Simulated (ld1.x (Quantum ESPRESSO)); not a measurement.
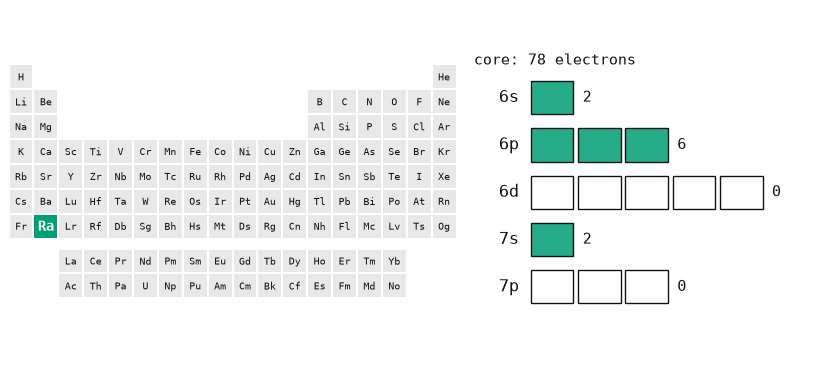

Left, the place of radium in the periodic table; right, the valence shells of the reference configuration: a box for each of the 2l + 1 orbitals, shaded by the share of the shell that is filled, with the electron count at the right.

Run report: Ra, pseudopotential generation

System: radium (Ra, Z = 88), core [Xe] 4f14 5d10, reference valence 6s2 6p6 6d0 7s2 7p0, valence charge 10.
Method: TM potential, PBE, scalar-relativistic, made with ld1.x (Quantum ESPRESSO) 7.5.

### The input
```
 &input
   title='Ra', zed=88., rel=1, dft='PBE', iswitch=3,
   config='[Rn] 6d0 7s2 7p0',
   nld=3, rlderiv=4.55, eminld=-5.0, emaxld=5.0, deld=0.02
 /
 &inputp
   pseudotype=2, tm=.true., lloc=-1, rcloc=3.10,
   nlcc=.false.,
   file_pseudopw='Ra.UPF', file_wfcaegen='ae.wfc', file_wfcncgen='nc.wfc', file_beta='beta', file_chi='chi'
 /
3
6S  1  0   2.00   0.00  1.60  1.60  0.0
6P  2  1   6.00   0.00  1.95  1.95  0.0
6D  3  2   0.00   0.00  4.20  4.20  0.0
 &test
   configts(1)='6s2 6p6 6d0 7s2 7p0'
 /
```

Run as:
```bash
ld1.x < Ra.in > Ra.out
```

### Output
```
     Program LD1 v.7.5
     --------------------------- All-electron run ----------------------------

     Ra
     scalar relativistic calculation

     atomic number is 88.00
     dft =PBE   lsd =0 sic =0 latt =0  beta=0.20 tr2=1.0E-14
     Exchange-correlation= PBE
                           (   1   4   3   4   0   0   0)
     mesh =1287 r(mesh) =  99.25211 a.u. xmin = -7.00 dx = 0.01250
     1 Ry =  13.60569312 eV, c = 137.03599908

     n l     nl                  e(Ry)          e(Ha)          e(eV)
     1 0     1S 1( 2.00)     -7661.8001     -3830.9000   -104244.1007
     2 0     2S 1( 2.00)     -1408.0449      -704.0224    -19157.4268
     2 1     2P 1( 6.00)     -1185.7713      -592.8857    -16133.2409
     3 0     3S 1( 2.00)      -349.2708      -174.6354     -4752.0714
     3 1     3P 1( 6.00)      -286.8596      -143.4298     -3902.9231
     4 0     4S 1( 2.00)       -85.6922       -42.8461     -1165.9011
     4 1     4P 1( 6.00)       -65.2820       -32.6410      -888.2063
     3 2     3D 1(10.00)      -229.1484      -114.5742     -3117.7227
     5 0     5S 1( 2.00)       -17.8199        -8.9100      -242.4524
     5 1     5P 1( 6.00)       -11.7318        -5.8659      -159.6188
     4 2     4D 1(10.00)       -43.5338       -21.7669      -592.3069
     6 0     6S 1( 2.00)        -2.5699        -1.2850       -34.9655
     5 2     5D 1(10.00)        -5.0862        -2.5431       -69.2018
     4 3     4F 1(14.00)       -20.0286       -10.0143      -272.5029
     6 1     6P 1( 6.00)        -1.2185        -0.6093       -16.5790
     6 2     6D 1( 0.00)        -0.0964        -0.0482        -1.3116
     7 0     7S 1( 2.00)        -0.2412        -0.1206        -3.2814
     7 1     7P 1( 0.00)        -0.0741        -0.0371        -1.0087

     final scf error:  9.0E-16 reached in  35 iterations

     Etot =  -49948.629694 Ry,  -24974.314847 Ha, -679585.727526 eV

     Ekin =   57794.692121 Ry,   28897.346060 Ha,  786336.845134 eV
     Encl = -125675.026770 Ry,  -62837.513385 Ha,-1709895.847462 eV
     Eh   =   18804.243937 Ry,    9402.121968 Ha,  255844.772416 eV
     Exc  =    -872.538981 Ry,    -436.269491 Ha,  -11871.497613 eV

     normalization and overlap integrals

     s(1S/1S) =  1.000000  <r> =   0.0145  <r2> =    0.0003  r(max) =   0.0087
     s(2S/2S) =  1.000000  <r> =   0.0612  <r2> =    0.0044  r(max) =   0.0516
     s(2P/2P) =  1.000000  <r> =   0.0564  <r2> =    0.0039  r(max) =   0.0438
     s(3S/3S) =  1.000000  <r> =   0.1578  <r2> =    0.0285  r(max) =   0.1455
     s(3P/3P) =  1.000000  <r> =   0.1611  <r2> =    0.0301  r(max) =   0.1474
     s(4S/4S) =  1.000000  <r> =   0.3438  <r2> =    0.1333  r(max) =   0.3239
     s(4P/4P) =  1.000000  <r> =   0.3687  <r2> =    0.1543  r(max) =   0.3448
     s(3D/3D) =  1.000000  <r> =   0.1463  <r2> =    0.0250  r(max) =   0.1207
     s(5S/5S) =  1.000000  <r> =   0.7314  <r2> =    0.5980  r(max) =   0.6857
     s(5P/5P) =  1.000000  <r> =   0.8256  <r2> =    0.7653  r(max) =   0.7673
     s(4D/4D) =  1.000000  <r> =   0.3842  <r2> =    0.1700  r(max) =   0.3491
     s(6S/6S) =  1.000000  <r> =   1.6739  <r2> =    3.1346  r(max) =   1.5260
     s(5D/5D) =  1.000000  <r> =   0.9957  <r2> =    1.1296  r(max) =   0.8804
     s(4F/4F) =  1.000000  <r> =   0.3877  <r2> =    0.1772  r(max) =   0.3081
     s(6P/6P) =  1.000000  <r> =   2.0958  <r2> =    4.9617  r(max) =   1.8407
     s(6D/6D) =  1.000000  <r> =   4.3018  <r2> =   22.5470  r(max) =   3.0349
     s(7S/7S) =  1.000000  <r> =   4.7377  <r2> =   25.3693  r(max) =   4.0966
     s(7P/7P) =  1.000000  <r> =   6.9204  <r2> =   54.6808  r(max) =   5.7412

     ------------------------ End of All-electron run ------------------------

     --------------------- Generating NC pseudopotential ---------------------

      Generating local potential from pseudized AE potential:
      Matching radius rcloc =   3.1000

      Local pseudo, rcloc= 3.073 Estimated cut-off energy=     2.65 Ry

      Wfc   6S  rcut= 1.604  Using Troullier-Martins method

      Wfc   6P  rcut= 1.959  Using Troullier-Martins method

      Wfc   6D  rcut= 4.148  Using Troullier-Martins method

       Warning: n=2, l=0 expected 1 nodes, found 2
       Setting wfc to zero for this iteration
       (This warning will only be printed once per wavefunction)

     ------------------- End of pseudopotential generation -------------------

     --------------------------- All-electron run ----------------------------

     Ra
     scalar relativistic calculation

     atomic number is 88.00
     dft =PBE   lsd =0 sic =0 latt =0  beta=0.20 tr2=1.0E-14
     Exchange-correlation= PBE
                           (   1   4   3   4   0   0   0)
     mesh =1287 r(mesh) =  99.25211 a.u. xmin = -7.00 dx = 0.01250
     1 Ry =  13.60569312 eV, c = 137.03599908

     n l     nl                  e(Ry)          e(Ha)          e(eV)
     1 0     1S 1( 2.00)     -7661.8001     -3830.9000   -104244.1007
     2 0     2S 1( 2.00)     -1408.0449      -704.0224    -19157.4268
     2 1     2P 1( 6.00)     -1185.7713      -592.8857    -16133.2409
     3 0     3S 1( 2.00)      -349.2708      -174.6354     -4752.0714
     3 1     3P 1( 6.00)      -286.8596      -143.4298     -3902.9231
     4 0     4S 1( 2.00)       -85.6922       -42.8461     -1165.9011
     4 1     4P 1( 6.00)       -65.2820       -32.6410      -888.2063
     3 2     3D 1(10.00)      -229.1484      -114.5742     -3117.7227
     5 0     5S 1( 2.00)       -17.8199        -8.9100      -242.4524
     5 1     5P 1( 6.00)       -11.7318        -5.8659      -159.6188
     4 2     4D 1(10.00)       -43.5338       -21.7669      -592.3069
     6 0     6S 1( 2.00)        -2.5699        -1.2850       -34.9655
     5 2     5D 1(10.00)        -5.0862        -2.5431       -69.2018
     4 3     4F 1(14.00)       -20.0286       -10.0143      -272.5029
     6 1     6P 1( 6.00)        -1.2185        -0.6093       -16.5790
     6 2     6D 1( 0.00)        -0.0964        -0.0482        -1.3116
     7 0     7S 1( 2.00)        -0.2412        -0.1206        -3.2814
     7 1     7P 1( 0.00)        -0.0741        -0.0371        -1.0087

     final scf error:  9.0E-16 reached in  35 iterations

     Etot =  -49948.629694 Ry,  -24974.314847 Ha, -679585.727526 eV

     Ekin =   57794.692121 Ry,   28897.346060 Ha,  786336.845134 eV
     Encl = -125675.026770 Ry,  -62837.513385 Ha,-1709895.847462 eV
     Eh   =   18804.243937 Ry,    9402.121968 Ha,  255844.772416 eV
     Exc  =    -872.538981 Ry,    -436.269491 Ha,  -11871.497613 eV

     normalization and overlap integrals

     s(1S/1S) =  1.000000  <r> =   0.0145  <r2> =    0.0003  r(max) =   0.0087
     s(2S/2S) =  1.000000  <r> =   0.0612  <r2> =    0.0044  r(max) =   0.0516
     s(2P/2P) =  1.000000  <r> =   0.0564  <r2> =    0.0039  r(max) =   0.0438
     s(3S/3S) =  1.000000  <r> =   0.1578  <r2> =    0.0285  r(max) =   0.1455
     s(3P/3P) =  1.000000  <r> =   0.1611  <r2> =    0.0301  r(max) =   0.1474
     s(4S/4S) =  1.000000  <r> =   0.3438  <r2> =    0.1333  r(max) =   0.3239
     s(4P/4P) =  1.000000  <r> =   0.3687  <r2> =    0.1543  r(max) =   0.3448
     s(3D/3D) =  1.000000  <r> =   0.1463  <r2> =    0.0250  r(max) =   0.1207
     s(5S/5S) =  1.000000  <r> =   0.7314  <r2> =    0.5980  r(max) =   0.6857
     s(5P/5P) =  1.000000  <r> =   0.8256  <r2> =    0.7653  r(max) =   0.7673
     s(4D/4D) =  1.000000  <r> =   0.3842  <r2> =    0.1700  r(max) =   0.3491
     s(6S/6S) =  1.000000  <r> =   1.6739  <r2> =    3.1346  r(max) =   1.5260
     s(5D/5D) =  1.000000  <r> =   0.9957  <r2> =    1.1296  r(max) =   0.8804
     s(4F/4F) =  1.000000  <r> =   0.3877  <r2> =    0.1772  r(max) =   0.3081
     s(6P/6P) =  1.000000  <r> =   2.0958  <r2> =    4.9617  r(max) =   1.8407
     s(6D/6D) =  1.000000  <r> =   4.3018  <r2> =   22.5470  r(max) =   3.0349
     s(7S/7S) =  1.000000  <r> =   4.7377  <r2> =   25.3693  r(max) =   4.0966
     s(7P/7P) =  1.000000  <r> =   6.9204  <r2> =   54.6808  r(max) =   5.7412

     ------------------------ End of All-electron run ------------------------

     Computing logarithmic derivative in   4.55594

       Warning: n=1, l=0 expected 0 nodes, found 1
       Setting wfc to zero for this iteration
       (This warning will only be printed once per wavefunction)

       Warning: n=2, l=1 expected 0 nodes, found 1
       Setting wfc to zero for this iteration
       (This warning will only be printed once per wavefunction)

 %%%%%%%%%%%%%%%%%%%%%%%%%%%%%%%%%%%%%%%%%%%%%%%%%%%%%%%%%%%%%%%%%%%%%%%%%%%%%%
     Error in routine run_pseudo (1):
     Errors in PS-KS equation
 %%%%%%%%%%%%%%%%%%%%%%%%%%%%%%%%%%%%%%%%%%%%%%%%%%%%%%%%%%%%%%%%%%%%%%%%%%%%%%

     stopping ...
```

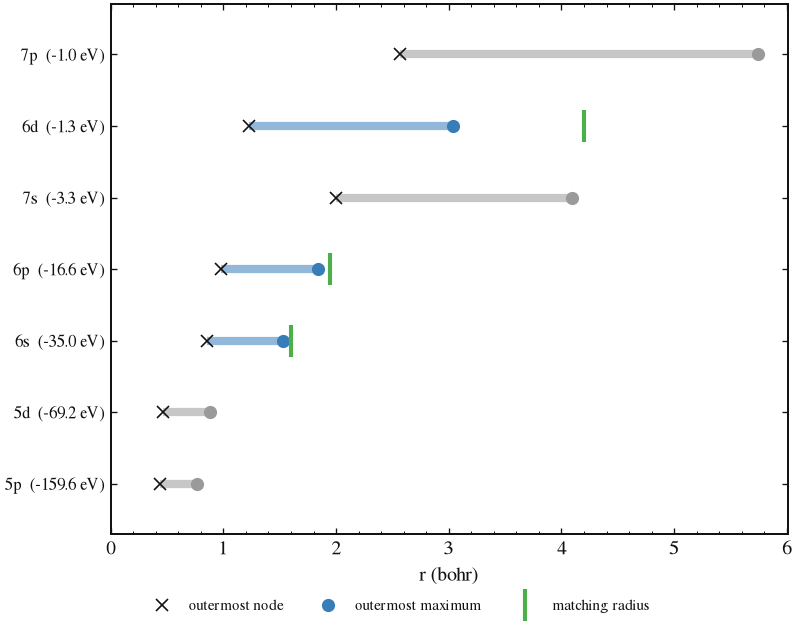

Outer shells of the all-electron reference atom: each bar runs from the outermost node (or the nucleus) to the outermost maximum of u(r); the tick is the radius chosen for the pseudo-wave. Shells without a tick have no pseudo-wave of their own. Levels, nodes and maxima are from ld1.x, scalar-relativistic.

- Radii against the shells: 6s: 1.60 bohr, outside the maximum; 6p: 1.95 bohr, outside the maximum; 6d: 4.20 bohr, outside the maximum.

### What the run reported

| quantity | value |
| --- | --- |
| outcome | ended with an error |
| hardware | 1 CPU thread, shared host |
| wall time | 0.65 s |

### What went wrong

The generator stopped with the message “run_pseudo: Errors in PS-KS equation”. In words: the pseudo-atom solver did not find the valence states with the expected number of nodes, which is the usual sign of a ghost state.
